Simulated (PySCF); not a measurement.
## Excited-state calculation of C₇H₆FN

- system: C₇H₆FN
- method: TDA PBE0/pcSseg-1, vertical, IEF-PCM tetrahydrofuran (non-equilibrium linear response), core orbitals frozen in the response (PySCF 2.14.0)

The geometry comes from this level: GFN2-xTB. It belongs to a series of runs on one base structure; here: solvent tetrahydrofuran; PBE0/pcSseg-1; 6 states, TDA; grid level 4.

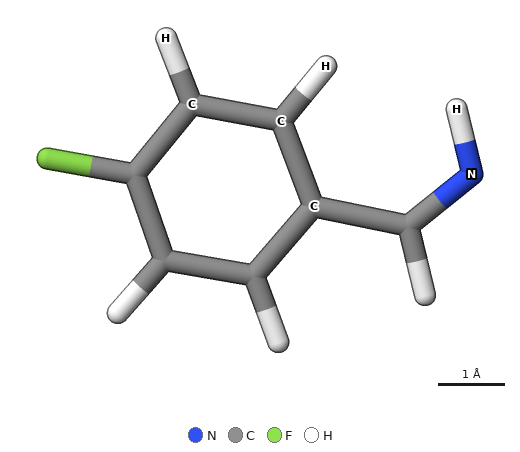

The input geometry (stick view, seen on its broad side).

Input:
```
{"job": {"kind": "uv", "xc": "PBE0", "basis": "pcSseg-1", "solvent": "tetrahydrofuran", "nstates": 6, "ntriplets": 5, "tda": true, "grid": 4}, "charge": 0, "multiplicity": 1}
N      2.896703     1.103973    -0.140011
C      2.161118     0.090175    -0.257177
C      0.705639    -0.033680    -0.097612
C     -0.097148     1.059680     0.230216
C     -1.462730     0.918658     0.373619
C     -2.025185    -0.332154     0.186079
F     -3.356476    -0.476387     0.324614
C     -1.259493    -1.438589    -0.139504
C      0.104991    -1.280575    -0.279183
H      2.416023     1.969889     0.101327
H      2.673383    -0.834382    -0.515560
H      0.346970     2.034226     0.374928
H     -2.091971     1.757410     0.625700
H     -1.734329    -2.397196    -0.276830
H      0.718093    -2.133059    -0.532518
```

The first line tells a small driver script what to run in PySCF; the rest is the geometry in Å.

Launch command:
```bash
OMP_NUM_THREADS=1 python <driver script> task.json out
```

What the program printed:
```
coarse grid: 13472 points
cycle   1  E = -424.2912714651  dE =  1.627e+00  |g| = 5.535e-01  |ddm| = 3.912e+00
cycle   2  E = -424.2414851258  dE =  4.979e-02  |g| = 7.668e-01  |ddm| = 1.284e+00
cycle   3  E = -424.3526962246  dE = -1.112e-01  |g| = 9.768e-02  |ddm| = 7.351e-01
cycle   4  E = -424.3546725766  dE = -1.976e-03  |g| = 4.001e-02  |ddm| = 1.161e-01
cycle   5  E = -424.3549874061  dE = -3.148e-04  |g| = 1.437e-02  |ddm| = 4.791e-02
cycle   6  E = -424.3550323556  dE = -4.495e-05  |g| = 3.336e-03  |ddm| = 1.452e-02
cycle   7  E = -424.3550347293  dE = -2.374e-06  |g| = 1.147e-03  |ddm| = 3.599e-03
final grid: 351216 points
cycle   8  E = -424.4126440990  dE = -4.251e-05  |g| = 7.898e-03  |ddm| = 5.129e-02
cycle   9  E = -424.4126388359  dE =  5.263e-06  |g| = 1.001e-02  |ddm| = 1.700e-02
cycle  10  E = -424.4126585160  dE = -1.968e-05  |g| = 1.578e-03  |ddm| = 9.393e-03
cycle  11  E = -424.4126589880  dE = -4.721e-07  |g| = 3.257e-04  |ddm| = 1.602e-03
cycle  12  E = -424.4126590072  dE = -1.920e-08  |g| = 1.684e-04  |ddm| = 4.676e-04
cycle  13  E = -424.4126590129  dE = -5.625e-09  |g| = 2.413e-05  |ddm| = 1.722e-04
cycle  14  E = -424.4126590130  dE = -9.982e-11  |g| = 8.547e-06  |ddm| = 2.722e-05
```

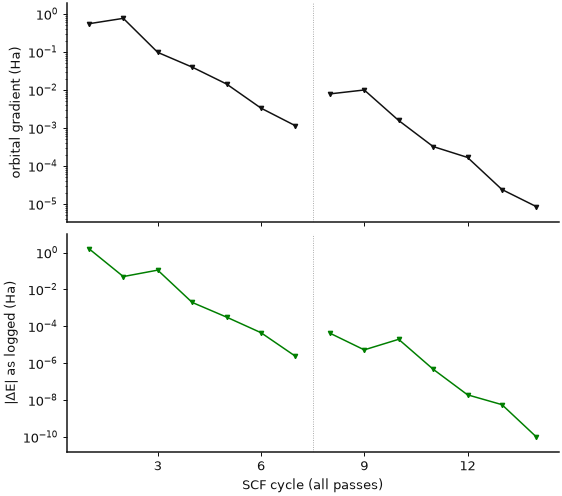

Convergence of the self-consistent field: orbital gradient and size of the energy change against the SCF cycle. The dotted line marks the change from a coarse to the final integration grid. The first 7 cycles use a coarse grid, the final grid takes over at cycle 8, and the field converges after 14 cycles in all.

```
converged SCF energy = -424.4126590130

Static polarisability (au): isotropic 101.216, principal 39.388 113.494 150.766

Singlet excitations
state   eV       nm        f      main configurations
  1   4.7125    263.1   0.00395   H-1->L 0.97
  2   5.1690    239.9   0.01758   H-2->L 0.51, H->L+1 0.43
  3   5.5393    223.8   0.45373   H->L 0.86
  4   6.0485    205.0   0.00000   H-1->L+1 0.99
  5   6.5842    188.3   0.43646   H->L+1 0.48, H-2->L 0.40
  6   7.0765    175.2   0.71084   H-2->L+1 0.79, H->L+2 0.08

Triplet excitations (Tamm-Dancoff, eV): 3.5544 3.9872 4.5262 4.6346 4.8923
```

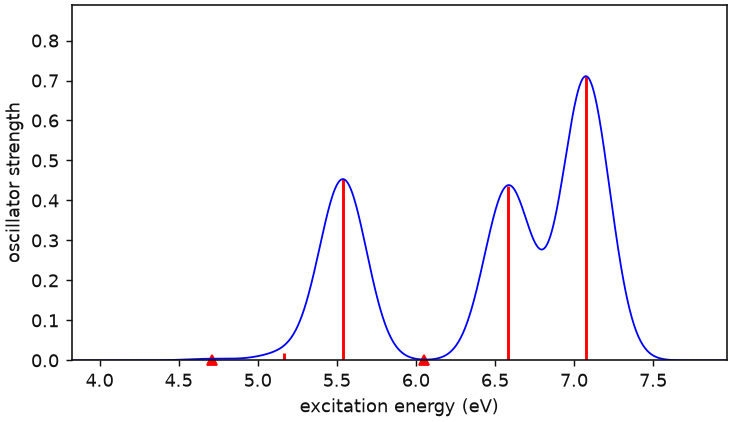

Computed excitations as sticks (degenerate states added up, dark ones marked on the axis), with a Gaussian envelope of 0.35 eV full width at half maximum, scaled to the tallest. Of the 6 states the lowest lies at 4.71 eV (f = 0.004); the strongest line is at 7.08 eV, or 175 nm (f = 0.711).

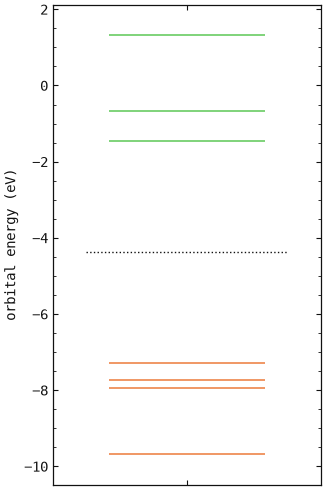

Orbital energies near the frontier; the dotted line parts filled from empty levels, and levels within 0.02 eV of each other stand side by side. Highest filled −7.29 eV, lowest empty −1.45 eV, 5.84 eV apart.

Results in brief:

- outcome: converged
- total energy: −424.412659 hartree
- HOMO: −7.29 eV
- LUMO: −1.45 eV
- dipole moment: 1.75 D
- mean polarisability: 101.22 a.u.
- lowest singlet excitation: 4.71 eV
- hardware: 1 CPU thread, shared host
- wall time: 32 s
- peak memory: 0.94 GiB

Settings chosen away from the usual ones: solvent tetrahydrofuran; PBE0/pcSseg-1; 6 states, TDA; grid level 4.

Hardware: one thread of Arm Neoverse V2. The machine was shared with other jobs.
